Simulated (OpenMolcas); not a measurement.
## Single-point calculation of TiBr$_{4}$ (part 3 of 3)

The same run, continued: TiBr$_{4}$, SMILES [Br][Ti]([Br])([Br])[Br]; CASSCF/ANO-RCC-VDZP, DKH2 (OpenMolcas 26.06). The geometry comes from this level: GFN2-xTB.

Geometry of the input (Å):
```
Br -1.0923  0.0196  2.0723
Ti 0.0001  -0.0001  0.0001
Br 1.9828  -1.2353  0.1741
Br -1.3928  -0.9815  -1.6076
Br 0.5023  2.1972  -0.6388
```

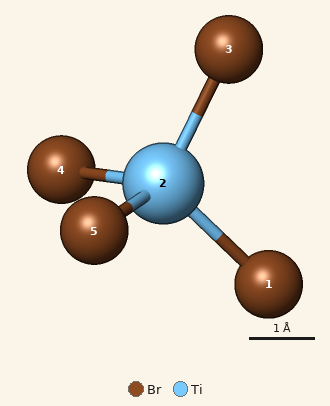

**Figure 1.** The structure (ball-and-stick view, seen at a tilt; atoms are numbered from 1 in the order of the input). Sticks mark near contacts.

The program's output, continued:
```
--- Start Module: expbas ---

                                              &EXPBAS

                       available to each process: 1.9 GB of memory, 1 thread

 Header on input orbitals file:
* RASSCF average (pseudo-natural) orbitals

 Information from input runfile
           Number of symmetries    1
      Number of basis functions   90

 Information from expanded basis set runfile
           Number of symmetries    1
      Number of basis functions  142
 New orbitals have been built in file EXPORB
--- Stop Module: expbas /rc=_RC_ALL_IS_WELL_ ---

--- Start Module: rasscf ---

                                              &RASSCF

                       available to each process: 1.9 GB of memory, 1 thread

      Header of the ONEINT file:
      --------------------------

      OrdInt status: non-squared

      Cartesian coordinates in angstrom:
      -----------------------------------------------------
      No.  Label        X            Y            Z
      -----------------------------------------------------
       1   BR1       -1.09235000   0.01962000   2.07232000
       2   TI2        0.00005000  -0.00011000   0.00006000
       3   BR3        1.98281000  -1.23526000   0.17408000
       4   BR4       -1.39283000  -0.98149000  -1.60764000
       5   BR5        0.50231000   2.19723000  -0.63882000
      -----------------------------------------------------
      Nuclear repulsion energy = 1712.45185758

++    Wave function specifications:
      -----------------------------

      Number of closed shell electrons         158
      Number of electrons in active shells       4
      Max number of holes in RAS1 space          0
      Max nr of electrons in RAS3 space          0
      Number of inactive orbitals               79
      Number of active orbitals                  4
      Number of secondary orbitals              59
      Spin quantum number                      0.0
      State symmetry                             1
--

++    Orbital specifications:
      -----------------------

      Symmetry species                           1
                                                 a
      Frozen orbitals                            0
      Inactive orbitals                         79
      Active orbitals                            4
      RAS1 orbitals                              0
      RAS2 orbitals                              4
      RAS3 orbitals                              0
      Secondary orbitals                        59
      Deleted orbitals                           0
      Number of basis functions                142
--

++    CI expansion specifications:
      ----------------------------

      Number of CSFs                            20
      Number of spin combinations               21
      Number of determinants                    36
      Number of root(s) required                 1
      Root chosen for geometry opt.              1
      CI root used                               1

      highest root included in the CI            1
      max. size of the explicit Hamiltonian     20
--

++    Optimization specifications:
      ----------------------------

      RASSCF algorithm: LK RI/DF
      Maximum number of macro iterations       200
      Maximum number of SX iterations          100
      Threshold for RASSCF energy            1.000E-08
      Threshold for max MO rotation          1.000E-01
      Threshold for max BLB element          1.000E-04
      Level shift parameter                  5.000E-01
      Make Quasi-Newton update
--

      The MO-coefficients are taken from the file:
      step2.ExpOrb
      Title:Basis set expanded orbital file EXPORB

      Total molecular charge    0.00

      ************************************************************************************************************************
      *                                            Wave function control section                                             *
      ************************************************************************************************************************

                                         RASSCF iterations: Energy and convergence statistics
                                         ----------------------------------------------------

          iter iter root      energy       change     param      element    value   shift minimum  type update hh:mm:ss
 Nr of preliminary CI iterations:   1
      Total energies have been shifted. Add               -11000.00 au
        1   1   12    1  -270.18518286    0.00E+00  -4.83E-02   70 100 1 -9.48E-02*  0.12   0.00    SX    NO    0:00:02
        2   1   14    1  -270.29315518   -1.08E-01*  3.08E-02   72  84 1  4.06E-02*  0.08   0.00    SX    NO    0:00:01
        3   1   10    1  -270.29943097   -6.28E-03*  2.29E-02   70 100 1 -3.65E-02*  0.10   0.00    SX    NO    0:00:01
        4   1   14    1  -270.30121126   -1.78E-03*  2.68E-02   72  84 1  3.34E-02*  0.06   0.00    SX    NO    0:00:01
        5   1   11    1  -270.30053379    6.77E-04*  1.81E-02   65 102 1 -3.70E-02*  0.09   0.47    SX   YES    0:00:01
        6   1   12    1  -270.30255493   -2.02E-03* -6.14E-03   73  86 1 -1.77E-02*  0.07   0.62    QN   YES    0:00:01
        7   1   10    1  -270.30267278   -1.18E-04* -3.23E-03   73  86 1  6.58E-03*  0.07   0.46    LS   YES    0:00:01
        8   1   11    1  -270.30267739   -4.61E-06* -1.73E-03   72  84 1  3.60E-03*  0.07   0.46    LS   YES    0:00:01
        9   1   10    1  -270.30269315   -1.58E-05*  5.58E-03   73  86 1  2.05E-03*  0.07   0.58    QN   YES    0:00:01
       10   1   10    1  -270.30272851   -3.54E-05*  8.05E-03   71  83 1  7.41E-04*  0.07   2.50    LS   YES    0:00:01
       11   1   10    1  -270.30273504   -6.53E-06* -4.19E-03   63  84 1 -1.36E-03*  0.07   0.67    QN   YES    0:00:01
       12   1    9    1  -270.30276409   -2.90E-05* -1.26E-02   72  84 1 -7.36E-04*  0.07   1.57    QN   YES    0:00:01
       13   1    9    1  -270.30278232   -1.82E-05* -9.06E-03   72  90 1 -7.33E-04*  0.07   1.20    QN   YES    0:00:01
       14   1    9    1  -270.30279311   -1.08E-05* -1.03E-02   70  83 1 -4.54E-04*  0.07   2.18    LS   YES    0:00:01
       15   1    9    1  -270.30279651   -3.40E-06* -1.64E-03   25 102 1 -4.80E-04*  0.06   0.85    QN   YES    0:00:01
       16   1    9    1  -270.30280008   -3.57E-06* -5.76E-03   72  84 1  3.35E-04*  0.07   1.88    QN   YES    0:00:01
       17   1    9    1  -270.30280312   -3.03E-06*  4.54E-03   25 102 1  2.17E-04*  0.07   1.25    QN   YES    0:00:01
       18   1    8    1  -270.30280462   -1.50E-06* -8.41E-03   70  83 1  2.13E-04*  0.06   2.03    QN   YES    0:00:01
       19   1    8    1  -270.30280600   -1.38E-06* -6.88E-04   77  82 1 -1.37E-04*  0.06   1.04    QN   YES    0:00:01
       20   1    8    1  -270.30280624   -2.44E-07* -1.03E-03   77  82 1 -1.11E-04*  0.06   2.50    LS   YES    0:00:01
       21   1    8    1  -270.30280626   -1.72E-08*  4.83E-04   73  86 1 -1.61E-04*  0.06   0.56    QN   YES    0:00:01
       22   1    7    1  -270.30280639   -1.30E-07*  3.32E-04   77  82 1 -5.71E-05   0.06   1.06    QN   YES    0:00:01
       23   1    7    1  -270.30280641   -1.52E-08*  4.97E-04   73  86 1 -5.36E-05   0.06   2.50    LS   YES    0:00:01
       24   1    7    1  -270.30280640    7.51E-09   2.30E-04   65  88 1 -4.54E-05   0.06   0.34    LS   YES    0:00:01
      Convergence after 24 iterations
       25   1    7    1  -270.30280641   -8.11E-09   2.30E-04   73  86 1 -4.35E-05   0.06   0.34    LS   YES    0:00:01

      ************************************************************************************************************************
                                                      Wave function printout:
                       occupation of active orbitals, and spin coupling of open shells (u,d: Spin up or down)
      ************************************************************************************************************************

      Note: transformation to natural orbitals
      has been made, which may change the order of the CSFs.

      printout of CI-coefficients larger than  0.05 for root  1
      energy=  -11270.302806
      conf/sym  1111     Coeff  Weight
             1  2200  -0.97574 0.95207
             8  2002   0.09271 0.00860
            10  udud  -0.10622 0.01128
            12  0220   0.10441 0.01090
            15  uudd   0.11035 0.01218

      Natural orbitals and occupation numbers for root  1
      sym 1:   1.947882   1.952845   0.052034   0.047238

      ************************************************************************************************************************
      *                                                    Final results                                                     *
      ************************************************************************************************************************

++    Final optimization conditions:
      ------------------------------

      Average CI energy                          -11270.30280641
      RASSCF energy for state  1                 -11270.30280641
      Super-CI energy                                -0.00000002
      RASSCF energy change                           -0.00000001
      Max change in MO coefficients              -1.468E-04
      Max non-diagonal density matrix element     2.302E-04
      Maximum BLB matrix element                 -4.354E-05
      (orbital pair  73,  86 in symmetry   1)
      Norm of electronic gradient            1.586E-04
--

      Final state energy(ies):
      ------------------------

::    RASSCF root number  1 Total energy: -11270.30280641
      Von Neumann Entropy (Root   1) =  0.33531

      Mulliken population analysis for root number:  1
      -----------------------------------------------

++    Molecular charges:
      ------------------

      Mulliken charges per centre
      ---------------------------

                BR1     TI2     BR3     BR4     BR5
      Total   35.2803 21.0520 35.2802 35.1938 35.1938

      N-E     -0.2803  0.9480 -0.2802 -0.1938 -0.1938

      Total electronic charge=  162.000000

      Total            charge=   -0.000000
--

      Expectation values of various properties for root number:  1
      -----------------------------------------------------------

++    Molecular properties:
      ---------------------

      Charge (e):
                      =   -0.0000
      Dipole Moment (debye):
      Origin of the operator (angstrom)=   -0.0000    0.0000   -0.0000
                   X= -3.1859E-01               Y=  4.3428E-01               Z= -8.0527E-01           Total=  9.6879E-01
      Quadrupole Moment (debye*angstrom):
      Origin of the operator (angstrom)=   -0.0000    0.0000   -0.0000
                  XX= -9.3574E+01              XY=  1.1301E+00              XZ=  9.9019E-01              YY= -9.1840E+01
                  YZ= -2.2990E-02              ZZ= -9.3030E+01
      In traceless form (debye*angstrom)
                  XX= -1.1386E+00              XY=  1.6952E+00              XZ=  1.4853E+00              YY=  1.4614E+00
                  YZ= -3.4484E-02              ZZ= -3.2281E-01
--

      LoProp population analysis for root number:  1
      -----------------------------------------------

++    LoProp analysis:
      ----------------

++    Static properties:
      ------------------

      LoProp Charges per center

                   BR1      TI2      BR3      BR4      BR5
      Nuclear     35.0000  22.0000  35.0000  35.0000  35.0000
      Electronic -35.3998 -20.5963 -35.3997 -35.3021 -35.3022

      Total       -0.3998   1.4037  -0.3997  -0.3021  -0.3022
--

      Natural Bond Order analysis for root number:  1

++    Natural Bond Order analysis
      ---------------------------
      Based on LoProp computed density
      -------------------------------------------------------------------------------------
      Atom A       Atom B       Bond Order
      -------------------------------------------------------------------------------------
      NBO located      0.967 non-bonded electrons on atom BR1
      NBO located      1.016 non-bonded electrons on atom BR1
      NBO located      1.006 non-bonded electrons on atom BR1
      NBO located      1.000 non-bonded electrons on atom BR1
      NBO located      1.000 non-bonded electrons on atom BR1
      NBO located      1.000 non-bonded electrons on atom BR1
      NBO located      1.000 non-bonded electrons on atom BR1
      NBO located      1.000 non-bonded electrons on atom BR1
      NBO located      1.000 non-bonded electrons on atom BR1
      NBO located      1.000 non-bonded electrons on atom BR1
      NBO located      1.000 non-bonded electrons on atom BR1
      NBO located      1.000 non-bonded electrons on atom BR1
      NBO located      1.000 non-bonded electrons on atom BR1
      NBO located      1.000 non-bonded electrons on atom BR1
      NBO located      1.000 non-bonded electrons on atom BR1
      NBO located      1.000 non-bonded electrons on atom BR1
      NBO located      0.986 non-bonded electrons on atom TI2
      NBO located      0.999 non-bonded electrons on atom TI2
      NBO located      1.002 non-bonded electrons on atom TI2
      NBO located      1.002 non-bonded electrons on atom TI2
      NBO located      1.001 non-bonded electrons on atom TI2
      NBO located      1.000 non-bonded electrons on atom TI2
      NBO located      1.000 non-bonded electrons on atom TI2
      NBO located      1.000 non-bonded electrons on atom TI2
      NBO located      1.000 non-bonded electrons on atom TI2
      NBO located      0.972 non-bonded electrons on atom BR3
      NBO located      1.006 non-bonded electrons on atom BR3
      NBO located      1.000 non-bonded electrons on atom BR3
      NBO located      1.000 non-bonded electrons on atom BR3
      NBO located      1.000 non-bonded electrons on atom BR3
      NBO located      1.000 non-bonded electrons on atom BR3
      NBO located      1.000 non-bonded electrons on atom BR3
      NBO located      1.000 non-bonded electrons on atom BR3
      NBO located      1.000 non-bonded electrons on atom BR3
      NBO located      1.000 non-bonded electrons on atom BR3
      NBO located      1.000 non-bonded electrons on atom BR3
      NBO located      1.000 non-bonded electrons on atom BR3
      NBO located      1.000 non-bonded electrons on atom BR3
      NBO located      1.000 non-bonded electrons on atom BR3
      NBO located      1.000 non-bonded electrons on atom BR3
      NBO located      1.019 non-bonded electrons on atom BR4
      NBO located      1.006 non-bonded electrons on atom BR4
      NBO located      1.002 non-bonded electrons on atom BR4
      NBO located      1.000 non-bonded electrons on atom BR4
      NBO located      1.000 non-bonded electrons on atom BR4
      NBO located      1.000 non-bonded electrons on atom BR4
      NBO located      1.000 non-bonded electrons on atom BR4
      NBO located      1.000 non-bonded electrons on atom BR4
      NBO located      1.000 non-bonded electrons on atom BR4
      NBO located      1.000 non-bonded electrons on atom BR4
      NBO located      1.000 non-bonded electrons on atom BR4
      NBO located      1.000 non-bonded electrons on atom BR4
      NBO located      1.000 non-bonded electrons on atom BR4
      NBO located      1.000 non-bonded electrons on atom BR4
      NBO located      1.000 non-bonded electrons on atom BR4
      NBO located      1.000 non-bonded electrons on atom BR4
      NBO located      0.966 non-bonded electrons on atom BR5
      NBO located      1.006 non-bonded electrons on atom BR5
      NBO located      1.001 non-bonded electrons on atom BR5
      NBO located      1.000 non-bonded electrons on atom BR5
      NBO located      1.000 non-bonded electrons on atom BR5
      NBO located      1.000 non-bonded electrons on atom BR5
      NBO located      1.000 non-bonded electrons on atom BR5
      NBO located      1.000 non-bonded electrons on atom BR5
      NBO located      1.000 non-bonded electrons on atom BR5
      NBO located      1.000 non-bonded electrons on atom BR5
      NBO located      1.000 non-bonded electrons on atom BR5
      NBO located      1.000 non-bonded electrons on atom BR5
      NBO located      1.000 non-bonded electrons on atom BR5
      NBO located      1.000 non-bonded electrons on atom BR5
      NBO located      1.000 non-bonded electrons on atom BR5
      NBO located      1.000 non-bonded electrons on atom BR5
      The remaining   10.233 electrons are to be considered as diffuse
--

--

      Average orbitals are written to the RASORB file
      Natural orbitals for root   1 are written to the RASORB.1 file
      Spin density orbitals for root   1 are written to the SPDORB.1 file

--- Stop Module: rasscf /rc=_RC_ALL_IS_WELL_ ---
--- Module rasscf spent 38 seconds ---

.##################.
.# Happy landing! #.
.##################.

    Timing: Wall=121.57 User=112.99 System=8.53
```

Key numbers:

```csv
quantity,value
outcome,converged
total energy,−11270.302806 hartree
CASSCF energy,−11270.302806 hartree
basis functions,142
wall time,2 min
peak memory,0.53 GiB
```

Notes:

Also noted for this run: an active orbital turned away from the chosen space.

Hardware used: one thread of Arm Neoverse V1. The host was shared with other jobs.
